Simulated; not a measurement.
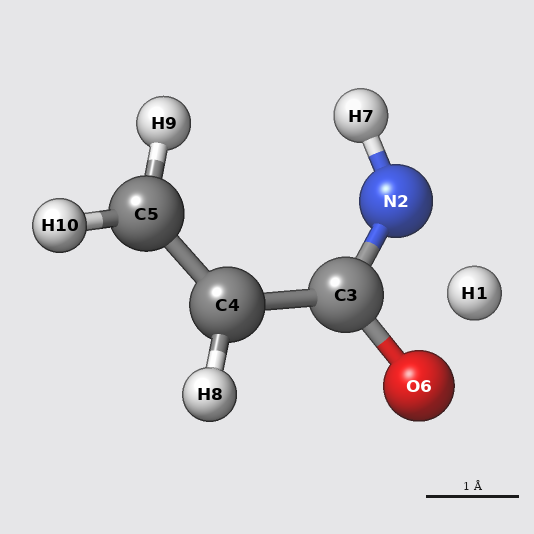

The picture comes from a calculation with the program.

The atoms are numbered. Geometry: start.

Give the bond lengths.

| bond | length (Å) |
| --- | --- |
| N2–C3 | 1.310 |
| N2–H7 | 1.013 |
| C3–C4 | 1.471 |
| C3–O6 | 1.278 |
| C4–C5 | 1.335 |
| C4–H8 | 1.093 |
| C5–H9 | 1.095 |
| C5–H10 | 1.093 |

Timing: the PBE0-D4/def2-SVP run behind this (10 atoms in its input) needed 46 s of wall time on 4 threads of Arm Neoverse V1. The host was shared, so the time is rough. The program was a development build.
